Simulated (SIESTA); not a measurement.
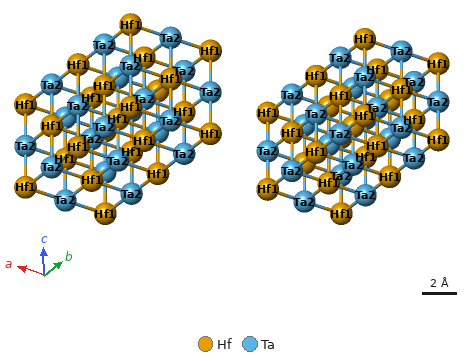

Two geometries of crystalline HfTa (a generated structure, set up in Fm-3m), drawn at one scale. One is the start of a relaxation, the other its converged end. Style: ball-and-stick. Shown: the conventional cell (4 times the calculation's cell), repeated 1 × 2 × 1 with one cell outlined, from a free direction. Lengths and directions refer to the drawn axes.

Level of theory: Kohn-Sham DFT of a periodic cell, PBE, PseudoDojo 0.4 standard, converted to PSML in SIESTA. Settings: k-point mesh 7 × 7 × 7; occupations fermi-dirac; smearing width 0.05 eV; basis DZP; no spin polarisation.

> Which of the two is the end point?

The left one is the relaxed one. The run lets cell and atoms move. The energy falls by 1.056 eV per cell of the calculation in 6 geometry steps. All forces vanish by symmetry, so only the cell relaxes. Pressure: 42.01 GPa at the start and −0.07 GPa at the end. No atom moves by more than 0.005 Å relative to the cell. The drawn cell changes as follows: a = b = c 5.217 → 5.656 Å (+8.4 %); the volume changes by +27.4 %. Some distances before and after: Hf1–Ta2 2.608 → 2.828 Å. The space group stays Fm-3m (No. 225). The run took 7.2 min on 1 thread of Arm Neoverse V1, with other jobs on the host, peak memory 0.4 GiB.
